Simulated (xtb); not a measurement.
# Geometry relaxation of GeNH₃ (part 1 of 2)

- system: GeNH₃, multiplicity 3
- method: GFN1-xTB (xtb 6.7.1 later snapshot)

The geometry comes from this level: GFN2-xTB.

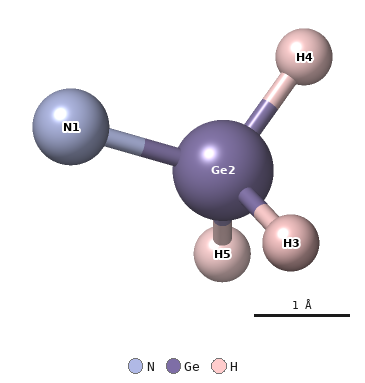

*The input geometry (ball-and-stick view, seen at a tilt; atoms are numbered from 1 in the order of the input). Sticks mark near contacts.*

Bond lengths as drawn: Ge–H 1.50 Å and Ge–N 1.73 Å.

The input (mol.coord):
```
$coord
     -1.810168654779      0.039495276005      2.709300344876  n
      0.010865925217     -0.000245664396     -0.016535103590  ge
     -1.372035652785      1.120059571327     -2.231483094264  h
      0.755984936157     -2.640930053687     -0.754756614176  h
      2.415372343452      1.481620870752      0.293455569893  h
$end
```

File .CHRG:
```
0
```

File .UHF:
```
2
```

Launched with:
```bash
xtb mol.coord -o tight --gfn1 > out.txt
```

What the program printed:
```
* xtb version 6.7.1
   ID    Z sym.   atoms
    1    7 n      1
    2   32 ge     2
    3    1 h      3-5

           -------------------------------------------------
          |                Calculation Setup                |
           -------------------------------------------------

          program call               : xtb mol.coord -o tight --gfn1
          coordinate file            : mol.coord
          omp threads                :                     1

########################################################################
[WARNING] Please study the warnings concerning your input carefully
-1- prog_main_parseArguments: The use of '--gfn1' is discouraged, please use '--gfn 1' next time
########################################################################

           -------------------------------------------------
          |                 G F N 1 - x T B                 |
           -------------------------------------------------

      * Hamiltonian:
        H0-scaling (s, p, d)           1.850000    2.250000    2.000000
        zeta-weighting                 0.000000
      * Dispersion:
        s8                             2.400000
        a1                             0.630000
        a2                             5.000000
        s9                             0.000000
      * Repulsion:
        kExp                           1.500000
        rExp                           1.000000
      * Coulomb:
        alpha                          2.000000
        third order                    atomic
        anisotropic                    false
      * Halogen bond correction:
        rad-scale                      1.300000
        damping                        0.440000

          ...................................................
          :                      SETUP                      :
          :.................................................:
          :  # basis functions                  20          :
          :  # atomic orbitals                  19          :
          :  # shells                           11          :
          :  # electrons                        12          :
          :  # halogen bonds                     0          :
          :  max. iterations                   250          :
          :  Hamiltonian                  GFN1-xTB          :
          :  restarted?                      false          :
          :  GBSA solvation                  false          :
          :  PC potential                    false          :
          :  electronic temp.          300.0000000     K    :
          :  accuracy                    1.0000000          :
          :  -> integral cutoff          0.2500000E+02      :
          :  -> integral neglect         0.1000000E-07      :
          :  -> SCF convergence          0.1000000E-05 Eh   :
          :  -> wf. convergence          0.2000000E-04 e    :
          :  Broyden damping             0.4000000          :
          :  net charge                          0          :
          :  unpaired electrons                  2          :
          ...................................................

 iter      E             dE          RMSdq      gap      omega  full diag
   1     -6.2569186 -0.625692E+01  0.484E+00    4.52       0.0  T
   2     -6.2915606 -0.346420E-01  0.321E+00    6.15       1.0  T
   3     -6.3097086 -0.181480E-01  0.184E+00    4.75       1.0  T
   4     -6.3150504 -0.534177E-02  0.127E+00    5.78       1.0  T
   5     -6.3258969 -0.108465E-01  0.101E-01    5.37       1.0  T
   6     -6.3258644  0.324506E-04  0.113E-01    5.35       1.0  T
   7     -6.3259236 -0.591442E-04  0.415E-02    5.33       1.1  T
   8     -6.3259339 -0.103559E-04  0.113E-02    5.34       3.9  T
   9     -6.3259347 -0.791682E-06  0.138E-03    5.34      32.5  T
  10     -6.3259347 -0.124956E-07  0.109E-05    5.34    4102.2  T
  11     -6.3259347 -0.260236E-12  0.224E-06    5.34   19965.0  T

   *** convergence criteria satisfied after 11 iterations ***

         #    Occupation            Energy/Eh            Energy/eV
      -------------------------------------------------------------
         1        2.0000           -0.7332625             -19.9531
         2        2.0000           -0.6395806             -17.4039
         3        2.0000           -0.4977303             -13.5439
         4        2.0000           -0.4977143             -13.5435
         5        2.0000           -0.4662287             -12.6867
         6        1.0000           -0.4408047             -11.9949
         7        1.0000           -0.4408030             -11.9949 (HOMO)
         8                         -0.2447291              -6.6594 (LUMO)
         9                         -0.2447202              -6.6592
        10                         -0.2010767              -5.4716
        11                         -0.1900372              -5.1712
        12                         -0.1900363              -5.1712
       ...                                ...                  ...
        19                          0.4032061              10.9718
      -------------------------------------------------------------
                  HL-Gap            0.1960739 Eh            5.3354 eV
             Fermi-level           -0.3983058 Eh          -10.8385 eV

 transition dipole moment (au) for excitation:           6           7
     X       Y       Z
  -0.0659  -0.1598  -0.0416  total (au/Debye):    0.178   0.452
 dE (eV)             :    0.000
 oscillator strength :  0.51347E-07

 SCC (total)                   0 d,  0 h,  0 min,  0.003 sec
 SCC setup                      ...        0 min,  0.000 sec (  1.799%)
 Dispersion                     ...        0 min,  0.000 sec (  0.838%)
 classical contributions        ...        0 min,  0.000 sec (  0.170%)
 integral evaluation            ...        0 min,  0.001 sec ( 17.208%)
 iterations                     ...        0 min,  0.001 sec ( 34.708%)
 molecular gradient             ...        0 min,  0.001 sec ( 22.268%)
 printout                       ...        0 min,  0.001 sec ( 22.544%)

         :::::::::::::::::::::::::::::::::::::::::::::::::::::
         ::                     SUMMARY                     ::
         :::::::::::::::::::::::::::::::::::::::::::::::::::::
         :: total energy              -6.290271239377 Eh    ::
         :: gradient norm              0.047269329276 Eh/a0 ::
         :: HOMO-LUMO gap              5.335442290916 eV    ::
         ::.................................................::
         :: SCC energy                -6.325934743263 Eh    ::
         :: -> electrostatic           0.024401828087 Eh    ::
         :: repulsion energy           0.036553077186 Eh    ::
         :: dispersion energy         -0.000889573300 Eh    ::
         :: halogen bond corr.         0.000000000000 Eh    ::
         :: add. restraining           0.000000000000 Eh    ::
         :: total charge              -0.000000000003 e     ::
         :::::::::::::::::::::::::::::::::::::::::::::::::::::

      -----------------------------------------------------------
     |                   =====================                   |
     |                        A N C O P T                        |
     |                   =====================                   |
     |               Approximate Normal Coordinate               |
     |                Rational Function Optimizer                |
      -----------------------------------------------------------

          ...................................................
          :                      SETUP                      :
          :.................................................:
          :   optimization level             tight          :
          :   max. optcycles                   200          :
          :   ANC micro-cycles                  20          :
          :   degrees of freedom                 9          :
          :.................................................:
          :   RF solver                   davidson          :
          :   write xtbopt.log                true          :
          :   linear?                        false          :
          :   energy convergence         0.1000000E-05 Eh   :
          :   grad. convergence          0.8000000E-03 Eh/α :
          :   maximum RF displ.          1.0000000          :
          :   Hlow (freq-cutoff)         0.1000000E-01      :
          :   Hmax (freq-cutoff)         5.0000000          :
          :   S6 in model hess.         20.0000000          :
          ...................................................

generating ANC from exact Hessian ...
Using Lindh-Hessian (1995)
 Shifting diagonal of input Hessian by    0.0000000000000000
 Lowest  eigenvalues of input Hessian
    0.000000    0.000000    0.000000    0.000000    0.000000    0.000000
    0.014620    0.014620    0.032126    0.032805    0.032812    0.240878
    0.494496    0.494628    1.084033
 Highest eigenvalues
    0.032805    0.032812    0.240878    0.494496    0.494628    1.084033

........................................................................
.............................. CYCLE    1 ..............................
........................................................................

 iter      E             dE          RMSdq      gap      omega  full diag
   1     -6.3259347 -0.632593E+01  0.873E-07    5.34       0.0  T
   2     -6.3259347 -0.710543E-14  0.839E-07    5.34   53316.4  T
   3     -6.3259347 -0.106581E-13  0.158E-07    5.34  100000.0  T
     SCC iter.                  ...        0 min,  0.000 sec
     gradient                   ...        0 min,  0.001 sec
 * total energy  :    -6.2902712 Eh     change       -0.3286260E-13 Eh
   gradient norm :     0.0472693 Eh/α   predicted     0.0000000E+00 (-100.00%)
   displ. norm   :     0.0443152 α      lambda       -0.2062188E-02
   maximum displ.:     0.0435121 α      in ANC's #9, #3, #6, ...

........................................................................
.............................. CYCLE    2 ..............................
........................................................................

 iter      E             dE          RMSdq      gap      omega  full diag
   1     -6.3258580 -0.632586E+01  0.129E-01    5.30       0.0  T
   2     -6.3258426  0.153510E-04  0.746E-02    5.35       1.0  T
   3     -6.3258769 -0.342752E-04  0.670E-02    5.30       1.0  T
   4     -6.3258945 -0.176137E-04  0.564E-03    5.32       7.9  T
   5     -6.3258948 -0.267671E-06  0.678E-04    5.32      66.0  T
   6     -6.3258948 -0.109795E-08  0.479E-05    5.32     933.7  T
   7     -6.3258948 -0.387690E-11  0.394E-06    5.32   11357.2  T
     SCC iter.                  ...        0 min,  0.000 sec
     gradient                   ...        0 min,  0.001 sec
 * total energy  :    -6.2918310 Eh     change       -0.1559776E-02 Eh
   gradient norm :     0.0249054 Eh/α   predicted    -0.1033118E-02 ( -33.76%)
   displ. norm   :     0.0639554 α      lambda       -0.1256030E-02
   maximum displ.:     0.0493553 α      in ANC's #9, #3, #6, ...

........................................................................
.............................. CYCLE    3 ..............................
........................................................................

 iter      E             dE          RMSdq      gap      omega  full diag
   1     -6.3249980 -0.632500E+01  0.111E-01    5.27       0.0  T
   2     -6.3249926  0.538256E-05  0.594E-02    5.31       1.0  T
   3     -6.3249951 -0.246273E-05  0.643E-02    5.26       1.0  T
   4     -6.3250131 -0.180066E-04  0.121E-03    5.29      37.0  T
   5     -6.3250131 -0.109774E-07  0.569E-04    5.28      78.6  T
   6     -6.3250131 -0.122849E-08  0.222E-05    5.28    2015.0  T
   7     -6.3250131 -0.138023E-11  0.148E-06    5.28   30227.5  T
     SCC iter.                  ...        0 min,  0.000 sec
     gradient                   ...        0 min,  0.001 sec
 * total energy  :    -6.2925514 Eh     change       -0.7203853E-03 Eh
   gradient norm :     0.0047880 Eh/α   predicted    -0.6305832E-03 ( -12.47%)
   displ. norm   :     0.0151816 α      lambda       -0.6045859E-04
   maximum displ.:     0.0114393 α      in ANC's #9, #3, #6, ...

........................................................................
.............................. CYCLE    4 ..............................
........................................................................
```

Cost: the xtb run behind this (5 atoms in its input) took 0.03 s of wall time on one thread of Arm Neoverse V1. The host was shared with other jobs.
